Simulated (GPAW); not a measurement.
**Core-hole calculation of the V K edge in V (Im-3m)**

What does one-electron theory with a core hole give for the V K edge of V (Im-3m)?

Program: GPAW 26.7.0. Level of theory: X-ray absorption from dipole matrix elements to empty bands, plane-wave PAW PBE. Results are calculated unless marked as measured.

## 1. The structure

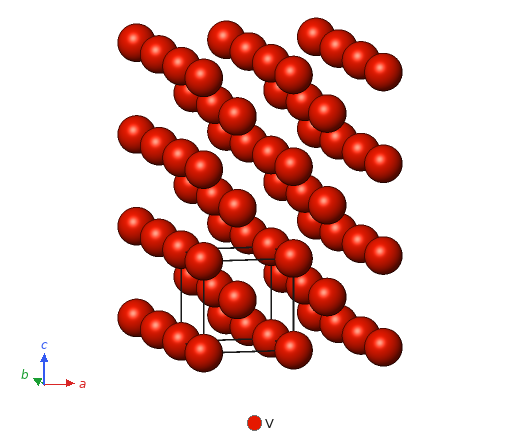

The starting structure, seen slightly off an axis (vanadium red). 2×3×3 cells are drawn. This picture shows the conventional cell, with its axes. Some periodic images of atoms are drawn too.

## 2. The field without a hole

The ground state comes first: it tells whether the system has a gap, which decides how the excited electron is treated.

The input, scf.py:

```python
import numpy as np
from ase import Atoms
from ase.parallel import parprint, paropen
from gpaw import GPAW, PW, FermiDirac, Mixer, MixerDif, setup_paths
from gpaw.test import gen
setup_paths.insert(0, '.')
gen('V', name='nch1s', xcname='PBE', corehole=(1, 0, 0), write_xml=True)
from gpaw.mpi import world
world.barrier()

atoms = Atoms('V',
    cell=[[-1.51435, 1.51435, 1.51435],
     [1.51435, -1.51435, 1.51435],
     [1.51435, 1.51435, -1.51435]],
    scaled_positions=[[0, 0, 0]],
    magmoms=[2.0],
    pbc=True)
atoms.calc = calc = GPAW(legacy_gpaw=True, mode=PW(430, force_complex_dtype=True), xc='PBE', setups={0: 'nch1s'},
    kpts={'size': (11, 11, 11), 'gamma': True}, occupations=FermiDirac(0.05),
    charge=0, mixer=MixerDif(0.05, 8, 50), maxiter=150,
    convergence={'density': 0.0001, 'eigenstates': 1e-6}, txt='scf.txt')
energy = atoms.get_potential_energy() + calc.get_reference_energy()
ef = calc.get_fermi_level()
out = dict(energy=energy, fermi=ef, forces=atoms.get_forces().tolist(), magmoms=atoms.get_magnetic_moments().tolist())
parprint(f'all-electron energy {energy:.4f} eV, Fermi level {ef:.4f} eV')
ev = np.array([[calc.get_eigenvalues(k, s) for k in range(len(calc.get_ibz_k_points()))] for s in range(calc.get_number_of_spins())])
out['homo'], out['lumo'], out['counts'] = ev[ev < ef].max(), ev[ev > ef].min(), sorted(set((ev < ef).sum((0, 2)).tolist()))
out['filled'] = (ev[:, 0] < ef).sum(1).tolist()
import json
with paropen('out.json', 'w') as f:
    json.dump(out, f)
```

Started as:

```console
> OMP_NUM_THREADS=1 mpirun -n 4 gpaw python scf.py
```

Numbers of over 12 decimals in the logs are rounded to 6 here.

What it wrote:

```text
Input parameters:
  convergence: {density: 0.0001,
                eigenstates: 1e-06}
  kpts: {gamma: True,
         size: (11, 11, 11)}
  maxiter: 150
  mixer: {backend: pulay,
          beta: 0.05,
          method: difference,
          nmaxold: 8,
          weight: 50}
  mode: {ecut: 430.0,
         force_complex_dtype: True,
         name: pw}
  occupations: {fixmagmom: False,
                name: fermi-dirac,
                width: 0.05}
  setups: {0: nch1s}
  xc: PBE

Initialize ...

[... PAW data sets ...]

Reference energy: -25820.496054  # eV

Spin-polarized calculation.
Initial magnetic moment: 2.000000

[... convergence settings ...]
Symmetries present (total): 48
  [... symmetry matrices ...]

1331 k-points: 11 x 11 x 11 Monkhorst-Pack grid
56 k-points in the irreducible part of the Brillouin zone
       k-points in crystal coordinates                weights
   0:     0.00000000    0.00000000    0.00000000          1/1331
   1:     0.09090909    0.00000000    0.00000000         12/1331
   2:     0.09090909    0.09090909   -0.09090909          6/1331
   3:     0.18181818    0.00000000   -0.09090909         24/1331
   4:     0.18181818    0.00000000    0.00000000         12/1331
   5:     0.18181818    0.09090909   -0.09090909         24/1331
   6:     0.18181818    0.18181818   -0.18181818          6/1331
   7:     0.27272727   -0.09090909   -0.09090909          8/1331
   8:     0.27272727    0.00000000   -0.09090909         48/1331
   9:     0.27272727    0.00000000    0.00000000         12/1331
          ...
  55:     0.45454545    0.45454545    0.45454545          8/1331

Wave functions: Plane wave expansion
  Cutoff energy: 430.000 eV
  Number of coefficients (min, max): 265, 321
  Pulay-stress correction: 0.000000 eV/Ang^3 (de/decut=0.000000)
  Using FFTW library
  Wavefunction extrapolation:
    Improved wavefunction reuse through dual PAW basis

Occupation numbers: Fermi-Dirac:
  width: 0.0500  # eV

Eigensolver
   Davidson(niter=2)

Densities:
  Coarse grid: 14*14*14 grid
  Fine grid: 28*28*28 grid
  Total Charge: 0.000000

Density mixing:
  Method: difference
  Backend: pulay
  Linear mixing parameter: 0.05
  old densities: 8
  Width of damping distribution: 1.1
  Damping of long wavelength oscillations: 50

[... Hamiltonian set-up ...]
Number of atoms: 1
Number of atomic orbitals: 13
Number of bands in calculation: 13
Number of valence electrons: 13
Bands to converge: occupied

... initialized

Initializing position-dependent things.

Density initialized from atomic densities
Creating initial wave functions:
  13 bands from LCAO basis set

       V

Atomic positions and initial magnetic moments

Positions:
   0 V      0.000000    0.000000    0.000000    ( 0.0000,  0.0000,  2.0000)

Unit cell:
           periodic     x           y           z      points  spacing
  1. axis:    yes   -1.514350    1.514350    1.514350    14     0.1530
  2. axis:    yes    1.514350   -1.514350    1.514350    14     0.1530
  3. axis:    yes    1.514350    1.514350   -1.514350    14     0.1530

  Lengths:   2.622931   2.622931   2.622931
  Angles:  109.471221 109.471221 109.471221

Effective grid spacing dv^(1/3) = 0.1717

iter:   1    -8.433841                   +2.0071
iter:   2    -8.667291   -0.79  -1.44    +1.1663
iter:   3    -8.772293   -0.89  -1.47    +0.4693
iter:   4    -8.576741   -2.48  -1.52    +0.3549
iter:   5    -8.566843   -3.44  -1.71    +0.2410
iter:   6    -8.495026   -2.19  -1.75    +0.1472
iter:   7    -8.489687   -3.36  -3.18    +0.3483
iter:   8    -8.497414   -3.00  -3.10    +0.0160
iter:   9    -8.497165   -4.27  -2.92    -0.0054
iter:  10    -8.496730c  -4.66  -3.01    -0.0017
iter:  11    -8.496734c  -6.46c -3.51    +0.0008
iter:  12    -8.496725c  -7.07c -3.53    +0.0001
iter:  13    -8.496720c  -7.74c -3.62    -0.0000
iter:  14    -8.496722c  -8.85c -3.67    -0.0001
iter:  15    -8.496718c  -7.92c -3.65    -0.0001
iter:  16    -8.496700c  -6.35c -3.72    +0.0000
iter:  17    -8.496700c  -8.16c -5.32c   +0.0000

Converged after 17 iterations.

Dipole moment: (0.000000, -0.000000, 0.000000) |e|*Ang

Total magnetic moment: (0.000000, 0.000000, 0.000008)
Local magnetic moments:
   0 V  ( 0.000000,  0.000000,  0.000007)

Energy contributions relative to reference atoms: (reference = -25820.496054)

Kinetic:         -3.483094
Potential:       +2.352188
External:        +0.000000
XC:              -7.508362
Entropy (-ST):   -0.015424
Local:           +0.150280
SIC:             +0.000000
--------------------------
Free energy:     -8.504412
Extrapolated:    -8.496700

Spin contamination: 0.000000 electrons
Showing only first 2 kpts
                      Up                     Down
 Kpt  Band  Eigenvalues  Occupancy  Eigenvalues  Occupancy
  0     4      2.62656    1.00000      2.62657    1.00000
  0     5      9.52523    0.00025      9.52524    0.00025
  0     6      9.52523    0.00025      9.52524    0.00025
  0     7      9.52523    0.00025      9.52524    0.00025

  1     4      2.94562    1.00000      2.94562    1.00000
  1     5      9.39474    0.00336      9.39475    0.00336
  1     6      9.49230    0.00048      9.49231    0.00048
  1     7      9.75229    0.00000      9.75230    0.00000

Fermi level: 9.11009

No gap
No difference between direct/indirect transitions

Forces in eV/Ang:
  0 V    -0.00000   -0.00000    0.00000
Scalar-relativistic atomic PBE calculation for V (Vanadium, Z=23)
Core hole in 1s state (1s occupation: 2.0)
600 radial gridpoints.
|------------------------------------------------|
|------------------------------------------------|
[... the atom generator's iteration count ...]

Energy contributions:
-------------------------
Kinetic:     +957.505807
XC:           -45.108476
Potential:  -1861.283067
-------------------------
Total:       -948.885736

state      eigenvalue         ekin         rmax
-----------------------------------------------
1s^2.0 :  -197.094281   258.942556        0.044
2s^2.0 :   -22.142695    45.546904        0.256
2p^6.0 :   -18.491171    44.230186        0.208
3s^2.0 :    -2.580628     9.509457        0.820
3p^6.0 :    -1.618558     8.138943        0.845
3d^3.0 :    -0.189773     4.486377        0.893
4s^2.0 :    -0.172778     0.917037        2.762
4p^0.0 :    -0.053074     0.461306        3.649
-----------------------------------------------
(units: Bohr and Hartree)

Generating PAW setup
Kinetic energy of the core from tauc = 879.636108
Cutoffs:
rc(s)=2.370
rc(p)=2.420
rc(d)=2.210
rc(vbar)=2.310
rc(comp)=2.240
rc(nct)=2.420

Kinetic energy of the core states: 874.360035
Charge: 0.0
Core electrons: 10.0
Valence electrons: 13.0
Pseudo-core charge: 0.000000
Shape function alpha=1.993
Pseudo-electron charge 4.795866
state    eigenvalue         norm
--------------------------------
3s(2) :    -2.580628     0.231068
4s(2) :    -0.172778     1.004028
3p(6) :    -1.618558     0.168453
4p(0) :    -0.053074     0.990430
3d(3) :    -0.189773     0.438318
*d    :     0.810227
--------------------------------

Diagonalizing with gridspacing h=0.050

state   all-electron     PAW
-------------------------------
3s:      -2.580628    -2.580982
3p:      -1.618558    -1.619440
3d:      -0.189773    -0.190347
*f:                    0.065664
-------------------------------
all-electron energy -25828.9928 eV, Fermi level 9.1101 eV
```

It took 12 s on 4 MPI ranks of Intel Xeon Platinum 8259CL at 2.50GHz (Skylake/Cascade Lake), shared host; peak memory 0.19 GiB.

The mesh shows no gap, so the system is treated as a metal and the core electron is put at the Fermi level (neutral cell).

## 3. Spectrum without a core hole, V atom 1

Without a hole the spectrum is the empty density of states of the right symmetry on the absorber, weighted by matrix elements. It needs only the small cell and serves as the baseline. The data set with a hole of occupation 0 only carries the core orbital.

The absorber has 8 V at 2.62 Å and 6 V at 3.03 Å (cube and octahedron, as in bcc, site symmetry m-3m).

The input, xas.py:

```python
import numpy as np
from ase import Atoms
from ase.parallel import parprint, paropen
from gpaw import GPAW, PW, FermiDirac, Mixer, MixerDif, setup_paths
from gpaw.test import gen
setup_paths.insert(0, '.')
gen('V', name='nch1s', xcname='PBE', corehole=(1, 0, 0), write_xml=True)
from gpaw.mpi import world
world.barrier()

atoms = Atoms('V',
    cell=[[-1.51435, 1.51435, 1.51435],
     [1.51435, -1.51435, 1.51435],
     [1.51435, 1.51435, -1.51435]],
    scaled_positions=[[0, 0, 0]],
    magmoms=[2.0],
    pbc=True)
atoms.calc = calc = GPAW(legacy_gpaw=True, mode=PW(430, force_complex_dtype=True), xc='PBE', setups={0: 'nch1s'},
    kpts={'size': (16, 16, 16), 'gamma': True}, occupations=FermiDirac(0.1),
    charge=0, mixer=MixerDif(0.05, 8, 50), maxiter=150,
    convergence={'density': 0.0001, 'eigenstates': 1e-6}, txt='scf.txt')
energy = atoms.get_potential_energy() + calc.get_reference_energy()
ef = calc.get_fermi_level()
out = dict(energy=energy, fermi=ef, forces=atoms.get_forces().tolist(), magmoms=atoms.get_magnetic_moments().tolist())
parprint(f'all-electron energy {energy:.4f} eV, Fermi level {ef:.4f} eV')
ev = np.array([[calc.get_eigenvalues(k, s) for k in range(len(calc.get_ibz_k_points()))] for s in range(calc.get_number_of_spins())])
out['homo'], out['lumo'], out['counts'] = ev[ev < ef].max(), ev[ev > ef].min(), sorted(set((ev < ef).sum((0, 2)).tolist()))
out['filled'] = (ev[:, 0] < ef).sum(1).tolist()

from ase.units import Ha
from gpaw.xas import dipole_matrix_elements
nb = int(calc.get_number_of_electrons() / 2) + 17
top = nb
nscf = calc.fixed_density(kpts={'size': (8, 8, 8), 'gamma': True},
    convergence={'eigenstates': 1.0}, txt='nscf.txt')
nscf.diagonalize_full_hamiltonian(nbands=nb)
cell = atoms.cell.array
ops = [cell.T @ U.T @ np.linalg.inv(cell.T) for U in nscf.wfs.kd.symmetry.op_scc]
E = np.arange(-25, 34, 0.1)
fwhm = np.interp(E, [4, 25], [1.01, 3.5])
Y, X, zero, highest = 0, 0, 1e9, 1e9
for spin in range(nscf.get_number_of_spins()):
    wfs = nscf.wfs
    mine = wfs.bd.get_slice()  # this rank's bands
    A = dipole_matrix_elements(wfs.setups[0])
    eps = np.zeros((wfs.kd.nibzkpts, nb))
    d = np.zeros((3, A.shape[1], wfs.kd.nibzkpts, nb), complex)
    for kpt in wfs.kpt_u:
        if kpt.s == spin and 0 in kpt.P_ani:
            eps[kpt.k, mine] = kpt.eps_n * Ha
            d[:, :, kpt.k, mine] = (kpt.weight * wfs.nspins / 2) ** 0.5 * np.inner(A, kpt.P_ani[0])
    world.sum(eps)
    world.sum(d)
    T = np.einsum('amkn,bmkn->abkn', d, d.conj()).real
    T = sum(np.einsum('ai,ijkn,bj->abkn', R, T, R) for R in ops) / len(ops)
    empty = eps > ef
    zero, highest = min(zero, eps[empty].min()), min(highest, eps[:, top - 1].min())
    lines = [(eps, T, empty)] if spin == 0 else lines + [(eps, T, empty)]
for eps, T, empty in lines:
    f = np.einsum('aakn->akn', T).reshape(3, -1)
    x = eps.ravel() - zero
    w = np.interp(x, E, fwhm) / 2.35482
    g = np.exp(-0.5 * ((E[:, None] - x) / w) ** 2) / (w * (2 * np.pi) ** 0.5)
    Y = Y + (f * empty.ravel()) @ g.T
    X = X + (f * ~empty.ravel()) @ g.T
out.update(E=E.round(2).tolist(), xas=Y.tolist(), xes=X.tolist(), zero=zero, valid=highest - zero, nk=len(eps), nb=nb)
for i in range(0, len(E), 10):
    parprint(f'{E[i]:7.2f}', *(f'{v:10.3e}' for v in Y[:, i]))
import json
with paropen('out.json', 'w') as f:
    json.dump(out, f)
```

Started as:

```console
> OMP_NUM_THREADS=1 mpirun -n 4 gpaw python xas.py
```

What it wrote:

```text
Input parameters:
  convergence: {density: 0.0001,
                eigenstates: 1e-06}
  kpts: {gamma: True,
         size: (16, 16, 16)}
  maxiter: 150
  mixer: {backend: pulay,
          beta: 0.05,
          method: difference,
          nmaxold: 8,
          weight: 50}
  mode: {ecut: 430.0,
         force_complex_dtype: True,
         name: pw}
  occupations: {fixmagmom: False,
                name: fermi-dirac,
[...]
3s:      -2.580628    -2.580982
3p:      -1.618558    -1.619440
3d:      -0.189773    -0.190347
*f:                    0.065664
-------------------------------
all-electron energy -25828.9932 eV, Fermi level 9.1454 eV
 -25.00 2.650e-254 2.650e-254 2.650e-254
 -24.00 1.512e-244 1.512e-244 1.512e-244
 -23.00 5.502e-235 5.502e-235 5.502e-235
 -22.00 1.279e-225 1.279e-225 1.279e-225
[...]
32.00  7.427e-07  7.427e-07  7.427e-07
  33.00  8.008e-07  8.008e-07  8.008e-07
[key lines of the parts left out:]
Converged after 9 iterations.
Dipole moment: (0.000000, -0.000000, 0.000000) |e|*Ang
Free energy:     -8.527245
Fermi level: 9.14540
```

It took 16 s on 4 MPI ranks; peak memory 0.21 GiB; 65 s of CPU time.

The V K spectrum, V atom 1, no core hole (energy from the lowest empty level; intensity scaled to a mean of 1 over the first 20 eV):

```csv
E (eV),intensity
-2.0,0.00
-0.5,0.23
1.0,0.55
2.5,0.36
4.0,0.41
5.5,0.70
7.0,0.81
8.5,0.42
10.0,0.92
11.5,1.35
13.0,1.28
14.5,1.50
16.0,1.28
17.5,1.48
19.0,1.68
20.5,1.16
22.0,0.85
23.5,0.88
25.0,1.02
26.5,1.20
28.0,1.16
29.5,1.00
31.0,0.94
```

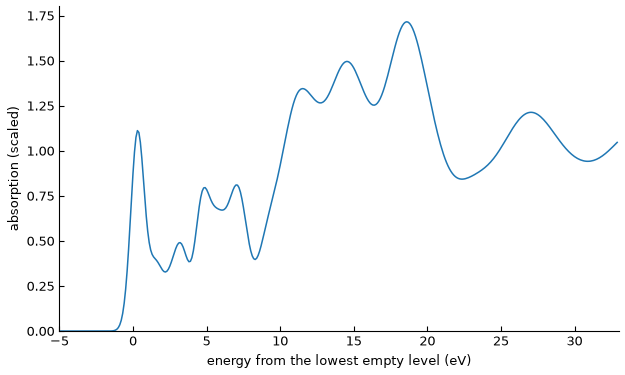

The V K edge, V atom 1, no core hole: main maxima at 11.5, 14.5 and 18.6 eV.

Main maxima below 30 eV (height): 0.3 eV (1.11), 7.0 eV (0.81), 11.5 eV (1.35), 14.5 eV (1.50), 18.6 eV (1.72) and 27.0 eV (1.21). A K edge sees empty p states, which here mix into the lowest empty bands, so that weight starts at the zero.

The same matrix elements for filled bands give the V K emission of V atom 1 (ground-state approximation; energy from the lowest empty level, largest value 1):

```csv
E (eV),emission
-24.0,0.00
-22.5,0.00
-21.0,0.00
-19.5,0.00
-18.0,0.00
-16.5,0.00
-15.0,0.00
-13.5,0.00
-12.0,0.00
-10.5,0.00
-9.0,0.00
-7.5,0.00
-6.0,0.02
-4.5,0.13
-3.0,0.44
-1.5,0.64
0.0,0.53
1.5,0.00
3.0,0.00
```

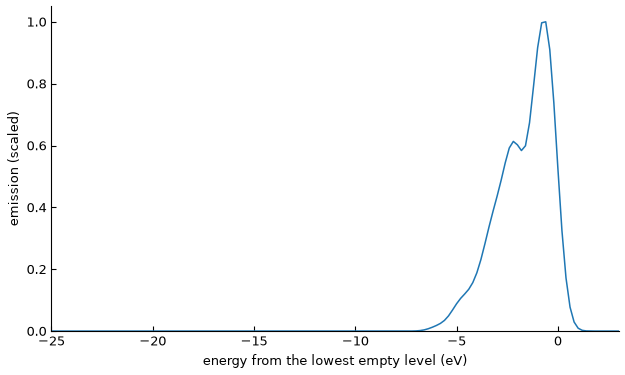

X-ray emission from the filled bands.

Emission maxima: -0.6 eV (1.00).

## 4. Reference energy of the supercell

The photon energy needs a difference of total energies, so the cell and mesh of the coming hole run are first run without a hole.

Edit scf.py of step 2 so:

```diff
@@ -10,11 +10,25 @@
 
-atoms = Atoms('V',
-    cell=[[-1.51435, 1.51435, 1.51435],
-     [1.51435, -1.51435, 1.51435],
-     [1.51435, 1.51435, -1.51435]],
-    scaled_positions=[[0, 0, 0]],
-    magmoms=[2.0],
+atoms = Atoms('V15',
+    cell=[[-1.51435, -4.54305, -4.54305],
+     [-4.54305, 1.51435, 4.54305],
+     [1.51435, 4.54305, -4.54305]],
+    scaled_positions=[[0, 0, 0],
+     [0.26666667, 0.4, 0.46666667],
+     [0.33333333, 0, 0.33333333],
+     [0.53333333, 0.8, 0.93333333],
+     [0.4, 0.6, 0.2],
+     [0.13333333, 0.2, 0.73333333],
+     [0.2, 0.8, 0.6],
+     [0.6, 0.4, 0.8],
+     [0.46666667, 0.2, 0.06666667],
+     [0.06666667, 0.6, 0.86666667],
+     [0.66666667, 0, 0.66666667],
+     [0.73333333, 0.6, 0.53333333],
+     [0.8, 0.2, 0.4],
+     [0.86666667, 0.8, 0.26666667],
+     [0.93333333, 0.4, 0.13333333]],
+    magmoms=[2.0, 2.0, 2.0, 2.0, 2.0, 2.0, 2.0, 2.0, 2.0, 2.0, 2.0, 2.0, 2.0, 2.0, 2.0],
     pbc=True)
 atoms.calc = calc = GPAW(legacy_gpaw=True, mode=PW(430, force_complex_dtype=True), xc='PBE', setups={0: 'nch1s'},
-    kpts={'size': (11, 11, 11), 'gamma': True}, occupations=FermiDirac(0.05),
+    kpts={'size': (4, 4, 4), 'gamma': True}, occupations=FermiDirac(0.1),
     charge=0, mixer=MixerDif(0.05, 8, 50), maxiter=150,
```

Started as:

```console
> OMP_NUM_THREADS=1 mpirun -n 4 gpaw python scf.py
```

What it wrote:

```text
Input parameters:
  convergence: {density: 0.0001,
                eigenstates: 1e-06}
  kpts: {gamma: True,
         size: (4, 4, 4)}
  maxiter: 150
  mixer: {backend: pulay,
          beta: 0.05,
          method: difference,
          nmaxold: 8,
          weight: 50}
  mode: {ecut: 430.0,
         force_complex_dtype: True,
         name: pw}
  occupations: {fixmagmom: False,
                name: fermi-dirac,
[...]
4s(2) :    -0.172778     1.004028
3p(6) :    -1.618558     0.168453
4p(0) :    -0.053074     0.990430
3d(3) :    -0.189773     0.438318
*d    :     0.810227
--------------------------------

Diagonalizing with gridspacing h=0.050

state   all-electron     PAW
-------------------------------
3s:      -2.580628    -2.580982
3p:      -1.618558    -1.619440
3d:      -0.189773    -0.190347
*f:                    0.065664
-------------------------------
all-electron energy -387434.9521 eV, Fermi level 9.1335 eV
[key lines of the parts left out:]
Converged after 24 iterations.
Dipole moment: (0.000000, -0.000000, 0.000000) |e|*Ang
Free energy:   -127.954224
Fermi level: 9.13347
```

Run time: 4.3 min. Hardware: 4 MPI ranks; peak memory 0.7 GiB; 17 min of CPU time.

Reference energy: -387434.952 eV with the cores included.

(Continued in part 2 of 2.)

[Banner, clock and machine lines of the logs are left out without a mark of their own.]

[Logs are printed without paths, hosts, clocks, repeated set-up lines and the standing remarks that a program may print on its own settings, such as how far it seeks lower states.]

[Hosts, paths, dates, database ids (printed as entryN), source tags and the programs' standing remarks are cut or masked in the printed files.]

[Lists of maxima count a maximum above −3 eV only where it reaches 4 % of the highest in the window and stands out from its surroundings by 2 % of it (1.5 % where it reaches 55 %); shoulders and weaker maxima are passed over, and of the rest the first, up to two pre-edge ones and the few strongest are named.]
